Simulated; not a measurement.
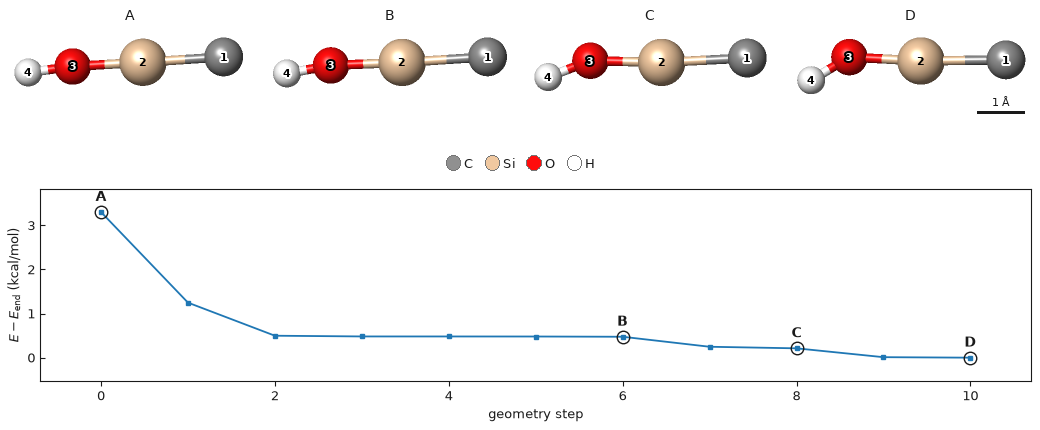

Frames of a relaxation of CHOSi (charge +1), marked on the history of the run. The picture is a ball-and-stick view, seen at a tilt.

The run was meant to prepare an end point of a later path (hydrogen shift) calculation, from a guessed geometry; whether the relaxed structure still is that end point isn't judged here.

Theory: RKS PBE0-D4/def2-SVP. (no spin polarisation; force threshold 0.02 eV/Å; at most 50 steps)

What happens along the run?

The energy falls by 3.30 kcal/mol in 10 geometry steps. The largest force component goes from 1.5 to 0.0024 eV/Å. The forces were under the threshold at step 3 (counted from 0), but the run went on from there. The atom that moves furthest after the best rigid fit is O3 (0.25 Å). Largest moves by element: O 0.25 Å, H 0.21 Å, C 0.09 Å, Si 0.06 Å. Some distances before and after: C1–Si2 1.755 → 1.852 Å, Si2–O3 1.528 → 1.572 Å, O3–H4 0.966 → 0.973 Å. Bond angles that change, for instance: Si2–O3–H4 175.0° → 140.1°, C1–Si2–O3 179.6° → 175.7°. Cost: 50 s on 1 thread of Arm Neoverse N1 (shared host), peak memory 0.13 GiB. From step 0 to 6: C1 moves most (0.08 Å), energy −2.83 kcal/mol. From step 6 to 8: O3 moves most (0.12 Å), energy −0.26 kcal/mol. From step 8 to 10: H4 moves most (0.11 Å), energy −0.21 kcal/mol.

```csv
step,"E − E(0), kcal/mol","largest force component, eV/Å"
0,0.00,1.4524
1,-2.05,0.6986
2,-2.80,0.0978
3,-2.82,0.0156
4,-2.82,0.0167
5,-2.82,0.0211
6,-2.83,0.2245
7,-3.06,0.0880
8,-3.09,0.1854
9,-3.29,0.1101
10,-3.30,0.0024
```
